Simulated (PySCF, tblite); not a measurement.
# C3H7N: geometry, vibrations

Aim: compute the geometry, vibrations of C3H7N (`C[C@@H]1CN1`).

Computed with tblite 0.8.0 and PySCF 2.14.0 and routines of our own; the level stands in each step. Atoms count from 0.

## 1. The system as given

11 atoms, charge 0, multiplicity 1; geometry from: start built from the parent or by distance geometry.

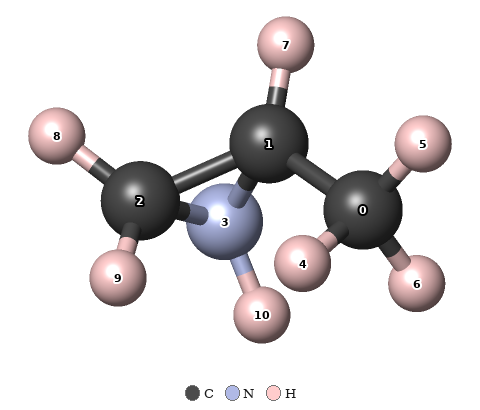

The starting geometry (carbon dark grey, nitrogen light blue, hydrogen pink).

## 2. Optimising the geometry with GFN2-xTB

Job settings and geometry (Å):

```
{"job": {"kind": "relax", "xc": "GFN2-xTB", "basis": "xTB"}, "charge": 0, "multiplicity": 1}
C      1.291600     0.138700     0.023500
C     -0.021700    -0.444800    -0.517300
C     -1.229000     0.338100    -0.166400
N     -0.952800    -0.871900     0.502800
H      1.072500     1.220700     0.233600
H      2.102900     0.065800    -0.683800
H      1.531400    -0.299400     1.004600
H      0.026800    -1.073400    -1.395600
H     -2.068600     0.378300    -0.909800
H     -1.102500     1.316300     0.348300
H     -0.639800    -0.763100     1.508200
```

On the command line:

```sh
> OMP_NUM_THREADS=1 python redox_run.py task.json out
```

This one command runs all jobs of the session in turn.

The program printed:

```text
step      E/eV     max force
  0    -350.08296    2.114
  1    -350.20680    0.945
  2    -350.24197    0.662
  3    -350.27128    0.412
  4    -350.28134    0.293
  5    -350.28936    0.219
  6    -350.29913    0.266
  7    -350.30704    0.268
  8    -350.31309    0.238
  9    -350.31865    0.227
 10    -350.32383    0.222
 11    -350.32765    0.157
 12    -350.32980    0.104
 13    -350.33110    0.099
 14    -350.33219    0.094
 15    -350.33302    0.078
 16    -350.33366    0.069
 17    -350.33422    0.061
 18    -350.33467    0.051
 19    -350.33494    0.042
 20    -350.33508    0.042
 21    -350.33520    0.037
 22    -350.33535    0.039
 23    -350.33552    0.036
 24    -350.33568    0.031
 25    -350.33584    0.038
 26    -350.33605    0.053
 27    -350.33638    0.064
 28    -350.33694    0.093
 29    -350.33803    0.125
 30    -350.34023    0.183
 31    -350.34296    0.263
 32    -350.34923    0.253
 33    -350.35708    0.249
 34    -350.35518    0.396
 35    -350.36400    0.283
 36    -350.36708    0.137
 37    -350.37099    0.113
 38    -350.37930    0.285
 39    -350.38214    0.130
 40    -350.38462    0.135
 41    -350.38805    0.184
 42    -350.38981    0.121
 43    -350.39146    0.119
 44    -350.39313    0.099
 45    -350.39404    0.103
 46    -350.39548    0.112
 47    -350.39686    0.103
 48    -350.39743    0.101
 49    -350.39782    0.055
 50    -350.39811    0.050
 51    -350.39856    0.045
 52    -350.39875    0.030
 53    -350.39892    0.027
 54    -350.39900    0.030
 55    -350.39908    0.030
 56    -350.39916    0.028
 57    -350.39922    0.021
 58    -350.39925    0.015
 59    -350.39926    0.010
 60    -350.39928    0.012
 61    -350.39930    0.013
 62    -350.39933    0.011
 63    -350.39934    0.007
```

Along the way: (not every step is listed)

| step | energy from step 0 (eV) | largest force (eV/Å) |
| --- | --- | --- |
| 0 | 0.0000 | 2.1141 |
| 1 | -0.1238 | 0.9448 |
| 2 | -0.1590 | 0.6623 |
| 3 | -0.1883 | 0.4124 |
| 4 | -0.1984 | 0.2935 |
| 5 | -0.2064 | 0.2191 |
| 6 | -0.2162 | 0.2660 |
| 7 | -0.2241 | 0.2682 |
| 8 | -0.2301 | 0.2378 |
| 13 | -0.2481 | 0.0992 |
| 18 | -0.2517 | 0.0509 |
| 23 | -0.2526 | 0.0361 |
| 28 | -0.2540 | 0.0928 |
| 33 | -0.2741 | 0.2487 |
| 38 | -0.2963 | 0.2853 |
| 43 | -0.3085 | 0.1191 |
| 48 | -0.3145 | 0.1009 |
| 53 | -0.3160 | 0.0270 |
| 58 | -0.3163 | 0.0148 |
| 59 | -0.3163 | 0.0105 |
| 60 | -0.3163 | 0.0115 |
| 61 | -0.3163 | 0.0131 |
| 62 | -0.3164 | 0.0114 |
| 63 | -0.3164 | 0.0067 |

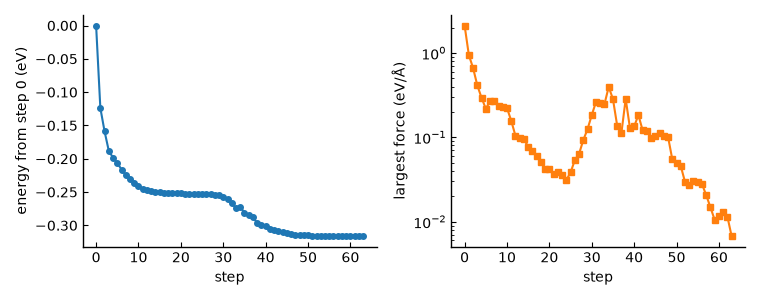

Energy and force, step by step.

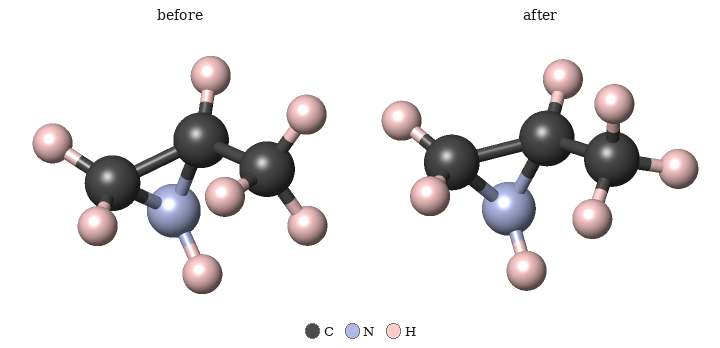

The geometry before (left) and after (right).

Distances of close pairs at the start and the end, largest changes first:

| bond | before (Å) | after (Å) | change (Å) |
| --- | --- | --- | --- |
| N3–H10 | 1.059 | 1.016 | -0.043 |
| C2–H8 | 1.122 | 1.081 | -0.041 |
| C2–N3 | 1.410 | 1.448 | +0.038 |
| C0–H4 | 1.124 | 1.089 | -0.034 |
| C2–H9 | 1.113 | 1.084 | -0.028 |
| C0–C1 | 1.535 | 1.508 | -0.027 |
| C0–H6 | 1.101 | 1.089 | -0.012 |
| C0–H5 | 1.079 | 1.089 | +0.010 |

The next job starts from the end point, and lists it.

## 3. Infrared spectrum with GFN2-xTB

Job settings and geometry (Å):

```
{"job": {"kind": "ir", "xc": "GFN2-xTB", "basis": "xTB"}, "charge": 0, "multiplicity": 1}
C      1.313887     0.124101     0.057955
C     -0.013514    -0.461350    -0.354738
C     -1.245266     0.355953    -0.305513
N     -1.041703    -0.737364     0.622204
H      1.179943     0.875356     0.835279
H      1.799566     0.593038    -0.795938
H      1.968824    -0.657734     0.439868
H      0.053150    -1.219579    -1.128761
H     -2.026036     0.189676    -1.035028
H     -1.177414     1.377711     0.051209
H     -0.800588    -0.434468     1.561535
```

The program printed:

```text
mode    cm-1     km/mol
  1     173.5      0.21
  2     353.2      1.37
  3     398.4      2.01
  4     833.3     16.95
  5     897.9      9.35
  6     922.7     15.87
  7     956.8     10.27
  8     981.1     40.68
  9    1061.2      1.21
 10    1072.6      2.10
 11    1105.5     11.51
 12    1128.2      7.49
 13    1199.0     14.55
 14    1215.8     20.94
 15    1275.5      7.01
 16    1399.1      9.59
 17    1417.8     17.31
 18    1478.8     10.22
 19    1488.6      6.05
 20    1498.5      3.54
 21    3012.8      4.62
 22    3017.2     18.54
 23    3021.0     26.91
 24    3026.7     26.59
 25    3033.7    106.73
 26    3069.2     34.55
 27    3354.5     18.38
ZPE 253.565  H(298)-E 267.962  G(298)-E 183.894 kJ/mol  S 281.97 J/(mol K)
```

Which atoms move in the most intense modes:

| cm⁻¹ | km/mol | atoms |
| --- | --- | --- |
| 981 | 40.7 | H10 34 %, H4 14 %, C0 10 %, H7 10 % |
| 1216 | 20.9 | H10 44 %, N3 14 %, H8 14 %, H9 13 % |
| 3017 | 18.5 | H6 53 %, H5 29 % |
| 3021 | 26.9 | H4 36 %, H9 32 %, H7 17 % |
| 3027 | 26.6 | H5 61 %, H6 30 % |
| 3034 | 106.7 | H9 49 %, H7 33 % |
| 3069 | 34.5 | H8 92 % |
| 3354 | 18.4 | H10 93 % |

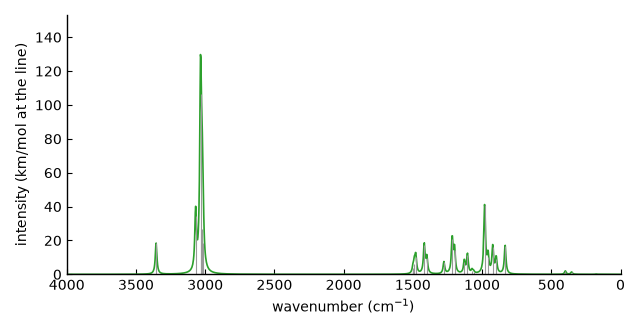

The infrared spectrum from these modes, unscaled. Lines are broadened to a width of 14 cm⁻¹ (Lorentzian).

## 4. Geometry optimisation at PBE0-D3(BJ)/def2-SVP

The job, as its differences from that of step 3:

```diff
@@ -1,2 +1,2 @@
-{"job": {"kind": "ir", "xc": "GFN2-xTB", "basis": "xTB"}, "charge": 0, "multiplicity": 1}
+{"job": {"xc": "PBE0", "basis": "def2-SVP", "d3": "d3bj", "grid": 1, "kind": "geom"}, "charge": 0, "multiplicity": 1}
 C      1.313887     0.124101     0.057955
```

The program printed:

```text
step   0  E = -172.91220319  max force = 0.011705
step   1  E = -172.91336012  max force = 0.002119
step   2  E = -172.91338353  max force = 0.000213
step   3  E = -172.91338659  max force = 0.000073
optimisation converged
```

Run time: 8.5 s. Hardware: 1 thread of Arm Neoverse V1, shared host; peak memory 0.38 GiB.

Relaxation path:

| step | energy from step 0 (eV) | largest force component (eV/Å) |
| --- | --- | --- |
| 0 | 0.0000 | 0.6019 |
| 1 | -0.0315 | 0.1090 |
| 2 | -0.0321 | 0.0110 |
| 3 | -0.0322 | 0.0038 |

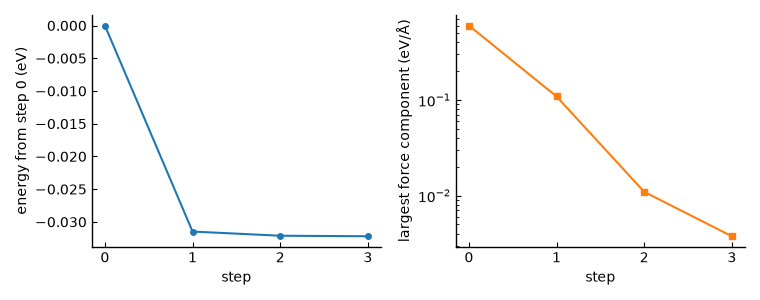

Energy and force, step by step.

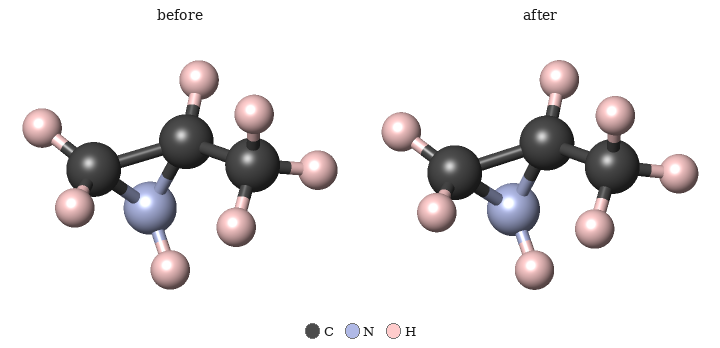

Before and after, at one scale.

Distances of close pairs at the start and the end, largest changes first:

| bond | before (Å) | after (Å) | change (Å) |
| --- | --- | --- | --- |
| C2–H8 | 1.081 | 1.095 | +0.014 |
| C0–H4 | 1.089 | 1.102 | +0.013 |
| C0–H5 | 1.089 | 1.101 | +0.013 |
| C0–H6 | 1.089 | 1.102 | +0.013 |
| C2–H9 | 1.084 | 1.097 | +0.013 |
| C1–H7 | 1.086 | 1.098 | +0.012 |
| C1–N3 | 1.445 | 1.454 | +0.009 |
| C2–N3 | 1.448 | 1.456 | +0.008 |

The next job starts from the end point, and lists it.

| at the end point | value |
| --- | --- |
| point group (found at 0.08 Å tolerance) | C1 |
| rotational constants (GHz, main isotopes) | 17.008, 6.569, 5.852 |
| dipole moment (D) | 1.79 |

## 5. Harmonic vibrations (C₃H₇N): PBE0-D3(BJ)/def2-SVP

Job settings and geometry (Å):

```
{"job": {"xc": "PBE0", "basis": "def2-SVP", "d3": "d3bj", "grid": 2, "kind": "hessian"}, "charge": 0, "multiplicity": 1}
C      1.301231     0.137753     0.045389
C     -0.014873    -0.459588    -0.367639
C     -1.262482     0.330156    -0.282209
N     -1.025570    -0.782973     0.626298
H      1.159437     0.911735     0.817147
H      1.813376     0.606164    -0.809713
H      1.974239    -0.631509     0.456909
H      0.057458    -1.208403    -1.167375
H     -2.067026     0.183506    -1.011077
H     -1.182778     1.355748     0.098630
H     -0.739099    -0.436862     1.542071
```

The program printed:

```text
coarse grid: 8664 points
cycle   1  E = -172.8660292909  dE =  3.918e-01  |g| = 3.071e-01  |ddm| = 3.202e+00
cycle   2  E = -172.8661602279  dE = -1.309e-04  |g| = 3.242e-01  |ddm| = 7.678e-01
cycle   3  E = -172.8911625488  dE = -2.500e-02  |g| = 4.917e-02  |ddm| = 3.734e-01
cycle   4  E = -172.8915786225  dE = -4.161e-04  |g| = 2.024e-02  |ddm| = 5.277e-02
cycle   5  E = -172.8916706607  dE = -9.204e-05  |g| = 4.034e-03  |ddm| = 2.129e-02
cycle   6  E = -172.8916742819  dE = -3.621e-06  |g| = 8.785e-04  |ddm| = 5.059e-03
final grid: 82224 points
cycle   7  E = -172.9133656152  dE = -2.058e-05  |g| = 7.053e-03  |ddm| = 2.321e-02
cycle   8  E = -172.9133621362  dE =  3.479e-06  |g| = 8.068e-03  |ddm| = 1.544e-02
cycle   9  E = -172.9133786428  dE = -1.651e-05  |g| = 4.724e-04  |ddm| = 8.479e-03
cycle  10  E = -172.9133786888  dE = -4.603e-08  |g| = 1.666e-04  |ddm| = 5.455e-04
cycle  11  E = -172.9133786948  dE = -5.991e-09  |g| = 3.369e-05  |ddm| = 1.724e-04
cycle  12  E = -172.9133786950  dE = -2.034e-10  |g| = 1.477e-05  |ddm| = 4.178e-05
cycle  13  E = -172.9133786951  dE = -4.917e-11  |g| = 1.365e-06  |ddm| = 1.334e-05
converged SCF energy = -172.9133786951

mode    cm-1
  1     233.0
  2     362.3
  3     404.4
  4     805.0
  5     863.9
  6     910.4
  7     948.9
  8     990.3
  9    1028.5
 10    1093.2
 11    1141.5
 12    1161.2
 13    1233.6
 14    1253.2
 15    1306.9
 16    1383.2
 17    1435.6
 18    1454.8
 19    1470.7
 20    1518.7
 21    3045.6
 22    3116.0
 23    3131.8
 24    3142.8
 25    3149.8
 26    3212.4
 27    3541.0
ZPE 259.222  H(298)-E 273.355  G(298)-E 189.979 kJ/mol  S 279.65 J/(mol K)
```

It took 83 s on 1 thread of Arm Neoverse V1, shared host; peak memory 1.4 GiB.

Zero-point energy 259.22 kJ/mol (xTB gave 253.56).

## 6. Outcome

| quantity | value |
| --- | --- |
| strongest single infrared mode (GFN2-xTB) | 3034 cm⁻¹, 107 km/mol |
| zero-point energy (GFN2-xTB) | 60.6 kcal/mol |
| point group | C1 |
| rotational constants (main isotopes) | 17.01, 6.57, 5.85 GHz |

What this shows: All 27 modes are real, so the xTB geometry is a minimum. The strongest single mode, at 3034 cm⁻¹, moves mainly H9 and H7. GFN2-xTB is a fitted tight-binding method: band positions and strengths are rough. Its intensities can rank the bands wrongly. Relaxing lowered the energy by 0.032 eV in 3 steps; the close pair that moved most is C2–H8, from 1.081 to 1.095 Å (PBE0/def2-SVP).
